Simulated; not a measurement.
# Calculations on HF

**1. Relaxation**

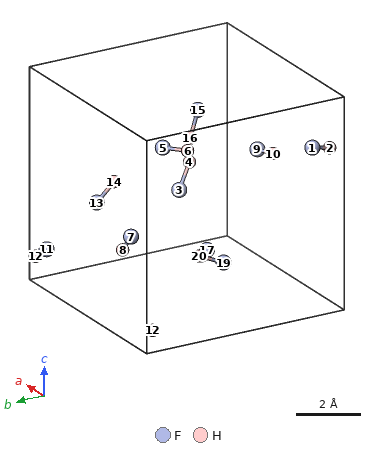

This is the input geometry for a relaxation of an amorphous cell of composition HF. The picture is a ball-and-stick view of the cell of the calculation, seen from a free direction.

The cell holds 10 HF. The run prepares the start of a later molecular dynamics calculation, from a guessed geometry.

Computed with DFT PBE, scalar-relativistic, plane waves, PAW.

Input file:
```yaml
accuracy: low
crystal:
  lattice:
    - [7.204832, 0.0, 0.0]
    - [0.0, 7.204832, 0.0]
    - [0.0, 0.0, 7.204832]
  atoms:
    - { symbol: F, position: [0.0550119, 0.1285997, 0.7691129] }
    - { symbol: H, position: [0.1008001, 0.0141176, 0.7291299] }
    - { symbol: F, position: [0.8982016, 0.3029913, 0.3128948] }
    - { symbol: H, position: [0.9173227, 0.239917, 0.4245075] }
    - { symbol: F, position: [0.4034231, 0.6793007, 0.7613164] }
    - { symbol: H, position: [0.2879274, 0.6220615, 0.7749465] }
    - { symbol: F, position: [0.3605883, 0.8651667, 0.3962233] }
    - { symbol: H, position: [0.4486953, 0.855426, 0.3016525] }
    - { symbol: F, position: [0.611293, 0.0774638, 0.5571465] }
    - { symbol: H, position: [0.4839048, 0.0740893, 0.5808579] }
    - { symbol: F, position: [0.8904349, 0.9784772, 0.1761871] }
    - { symbol: H, position: [0.9979833, 0.9704498, 0.1042825] }
    - { symbol: F, position: [0.7502343, 0.8077804, 0.4093519] }
    - { symbol: H, position: [0.6988477, 0.7502172, 0.5135021] }
    - { symbol: F, position: [0.679389, 0.3380027, 0.7723938] }
    - { symbol: H, position: [0.6771949, 0.3773015, 0.6488942] }
    - { symbol: F, position: [0.457169, 0.423616, 0.209869] }
    - { symbol: H, position: [0.5599234, 0.3882079, 0.139235] }
    - { symbol: F, position: [0.088102, 0.5578687, 0.3065145] }
    - { symbol: H, position: [0.0956684, 0.6763433, 0.3585518] }
basis:
  ecutwfc: 420.0
kpoints:
  mp_grid: { grid: [1, 1, 1] }
hamiltonian:
  xc: pbe
scf:
  occupations: { method: fermi_dirac, width: 0.02 }
  lower_state_search: "off"
relax:
  f_tol: 0.3
  max_steps: 15
  adjacent_minimum: "off"
```

Launched with:
```bash
dft run input.yaml --threads 1 --pin off --max-ram 3072MiB --backend cpu --events-out ev --progress --plain --runs-dir out
```

**Predict the outcome.**

After 12 accepted moves (13 points after the start) the energy has fallen by 173 meV per atom. Largest force component: 0.84 eV/Å at the start, 0.13 eV/Å at the end. 1 step only repeated the SCF at the same geometry. The atom that moves furthest is H2 (1.55 Å along [2 −3 3]). By element the largest moves are H 1.55 Å, F 1.42 Å. The cell stays as it was. Near-neighbour distances that change, for instance: F11–H12 0.934 → 0.991 Å, F13–H14 0.934 → 0.976 Å, F1–H2 0.934 → 0.969 Å, F17–H18 0.934 → 0.955 Å. The run took 14 s on 1 thread of Intel(R) Xeon(R) 6975P-C (Granite Rapids), on a shared host, peak memory 0.4 GiB.

Step by step:

| step | E − E(0), meV/atom | largest force component, eV/Å | note |
| --- | --- | --- | --- |
| 0 | 0.00 | 0.8391 |  |
| 1 | -25.39 | 1.6551 |  |
| 2 | -38.35 | 2.6621 |  |
| 3 | -58.60 | 2.6071 |  |
| 4 | -77.39 | 2.3307 |  |
| 5 | -95.50 | 1.0253 |  |
| 6 | -111.40 | 1.2511 |  |
| 7 | -128.15 | 0.8932 |  |
| 8 | -143.35 | 0.4652 |  |
| 9 | -154.06 | 0.7458 |  |
| 10 | -160.82 | 0.6413 |  |
| 11 | -168.54 | 0.5348 |  |
| 12 | -172.93 | 0.1327 |  |
| 13 | -172.93 | 0.1329 | same geometry, SCF repeated |

Final geometry:

```
CELL_PARAMETERS angstrom
7.20483 0.00000 0.00000
0.00000 7.20483 0.00000
0.00000 0.00000 7.20483
ATOMIC_POSITIONS crystal
F 0.11558 0.97186 0.87095
H 0.20019 0.86879 0.85335
F 0.77989 0.27276 0.28037
H 0.85327 0.17044 0.23650
F 0.32979 0.70806 0.79265
H 0.40912 0.62504 0.85745
F 0.43707 0.97117 0.39081
H 0.51218 0.85846 0.40398
F 0.53374 0.16148 0.65322
H 0.49487 0.09426 0.53986
F 0.97164 0.98760 0.17730
H 0.03042 0.98354 0.05307
F 0.66149 0.71589 0.43091
H 0.64268 0.61714 0.52181
F 0.61341 0.48673 0.68231
H 0.58219 0.35485 0.65919
F 0.52435 0.44611 0.08644
H 0.62329 0.38361 0.14881
F 0.09884 0.66631 0.31813
H 0.04811 0.78331 0.28945
```

After the run, drawn alike:

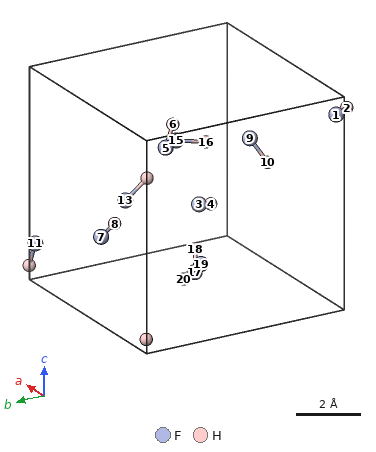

Limits of the set-up: the program's low-accuracy preset was used; the periodic images lie only 7.2 Å apart, so the values are limited by the cell's size.

**2. Dynamics**

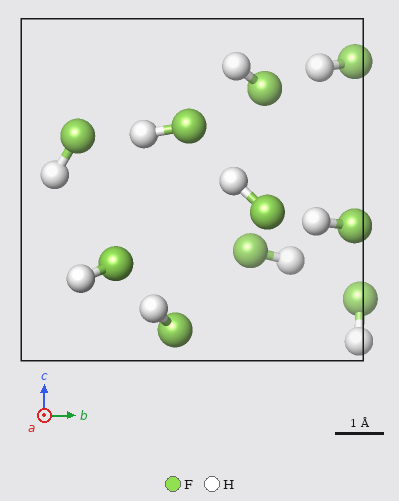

Starting frame of a dynamics run of a periodic cell with 10 HF at 0.888 g/cm³. A ball-and-stick model of the simulation cell, seen along the a axis.

These are results of an electronic-structure code, DFT PBE, scalar-relativistic, plane waves, PAW, not measurements.

Input
```yaml
accuracy: low
crystal:
  lattice:
    - [7.204832, 0.0, 0.0]
    - [0.0, 7.204832, 0.0]
    - [0.0, 0.0, 7.204832]
  atoms:
    - { symbol: F, position: [0.11557646, -0.02814173, 0.87095385] }
    - { symbol: H, position: [0.20019021, -0.13121284, 0.8533499] }
    - { symbol: F, position: [0.77988817, 0.27275975, 0.28036878] }
    - { symbol: H, position: [0.85326714, 0.17043778, 0.23650004] }
    - { symbol: F, position: [0.32979292, 0.70806242, 0.7926547] }
    - { symbol: H, position: [0.40911625, 0.62503689, 0.85745461] }
    - { symbol: F, position: [0.43707224, 0.97116988, 0.39080601] }
    - { symbol: H, position: [0.51217671, 0.85846141, 0.40397606] }
    - { symbol: F, position: [0.53374493, 0.16147896, 0.65321562] }
    - { symbol: H, position: [0.49486571, 0.09426162, 0.53985869] }
    - { symbol: F, position: [0.97164162, 0.98760022, 0.17729852] }
    - { symbol: H, position: [1.0304217, 0.98353563, 0.05307234] }
    - { symbol: F, position: [0.66149079, 0.71589005, 0.43091457] }
    - { symbol: H, position: [0.64268177, 0.61714156, 0.5218113] }
    - { symbol: F, position: [0.61341435, 0.48672799, 0.68231464] }
    - { symbol: H, position: [0.58218998, 0.3548458, 0.65918581] }
    - { symbol: F, position: [0.52434873, 0.44611474, 0.08643974] }
    - { symbol: H, position: [0.62329142, 0.38360873, 0.14881377] }
    - { symbol: F, position: [0.09883655, 0.66631408, 0.31813105] }
    - { symbol: H, position: [0.04810744, 0.78330536, 0.28945011] }
basis:
  ecutwfc: 420.0
kpoints:
  mp_grid: { grid: [1, 1, 1] }
hamiltonian:
  xc: pbe
scf:
  occupations: { method: fermi_dirac, width: 0.02 }
  lower_state_search: "off"
md:
  timestep: 0.5
  n_steps: 300
  ensemble: nvt_langevin
  temperature: 350.0
  initial_velocities: maxwell_boltzmann
  seed: 625679
  friction: 0.02
```

Command:
```bash
dft run input.yaml --threads 1 --pin off --max-ram 3072MiB --backend cpu --events-out ev --progress --plain --runs-dir out
```

**Predict how the run goes.**

Over the second half the temperature averages 340 K (spread ±50 K). The potential energy still changes at the end, so equilibrium isn't shown. The potential energy in the second half lies on average 32.6 meV per atom above the first frame. In the second half of the run the atoms are, in the root-mean-square, this far from where they began (common drift taken out): H 0.67 Å, F 0.51 Å. The heavy atoms stay within a fraction of a molecule's size of their starting places; so short a run doesn't tell a liquid from a solid.

Along the run (each row but the first and the last is the mean over the interval that it begins):

```json
{"time (fs)": "0.0", "potential energy (meV/atom)": "0.0", "T (K)": "332"}
{"time (fs)": "15.0", "potential energy (meV/atom)": "20.6", "T (K)": "300"}
{"time (fs)": "30.0", "potential energy (meV/atom)": "23.0", "T (K)": "286"}
{"time (fs)": "45.0", "potential energy (meV/atom)": "24.5", "T (K)": "317"}
{"time (fs)": "60.0", "potential energy (meV/atom)": "26.2", "T (K)": "341"}
{"time (fs)": "75.0", "potential energy (meV/atom)": "26.9", "T (K)": "311"}
{"time (fs)": "90.0", "potential energy (meV/atom)": "29.0", "T (K)": "315"}
{"time (fs)": "105.0", "potential energy (meV/atom)": "29.4", "T (K)": "367"}
{"time (fs)": "120.0", "potential energy (meV/atom)": "35.4", "T (K)": "372"}
{"time (fs)": "135.0", "potential energy (meV/atom)": "42.0", "T (K)": "334"}
{"time (fs)": "150.0", "potential energy (meV/atom)": "38.5", "T (K)": "375"}
```

The paths of the atoms:

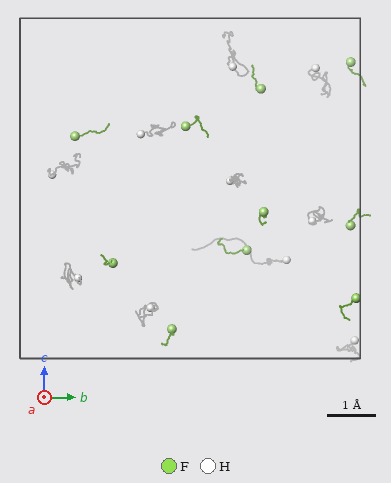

Limits of the set-up: the program's low-accuracy preset was used; the periodic images lie only 7.2 Å apart, so the values are limited by the cell's size.

**3. Dynamics**

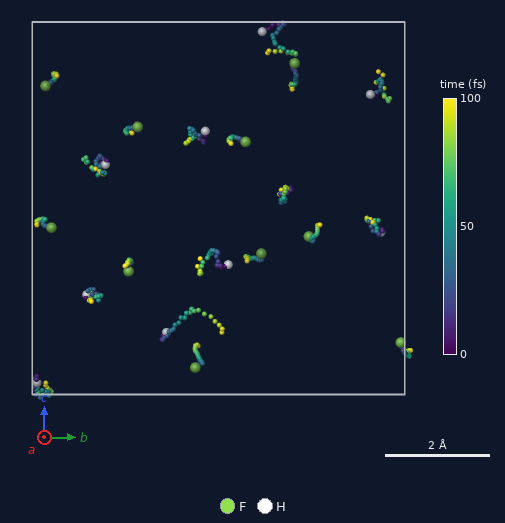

Molecular dynamics of a periodic cell with 10 HF at 0.888 g/cm³, 100 fs long. It starts from the last geometry of an earlier run, with fresh velocities. Dots mark each atom's position at evenly spaced times, coloured by time; spheres stand at the starting positions. Seen along the a axis in the simulation cell.

Computed with DFT PBE, scalar-relativistic, plane waves, PAW. Settings: plane-wave cutoff 420 eV; k-point mesh 1 × 1 × 1; Fermi-Dirac smearing 0.02 eV; low-accuracy preset; Langevin thermostat (NVT); set temperature 350 K; time step 0.5 fs; friction 0.02 per fs.

Q: How do the atoms move?

A: In the second half of the run the atoms are, in the root-mean-square, this far from where they began (common drift taken out): H 0.52 Å, F 0.36 Å. The heavy atoms stay within a fraction of a molecule's size of their starting places; so short a run doesn't tell a liquid from a solid. The mean temperature in the second half is 307 K (standard deviation 42 K). The potential energy still changes at the end, so equilibrium isn't shown. The potential energy in the second half lies on average 0.1 meV per atom below the first frame. The self-consistency threshold is loose, so the forces are noisy.

Limits of the set-up: the program's low-accuracy preset was used; the periodic images lie only 7.2 Å apart, so the values are limited by the cell's size.

The run took 92 s on 1 thread of Intel(R) Xeon(R) 6975P-C (Granite Rapids), on a shared host, peak memory 0.41 GiB.
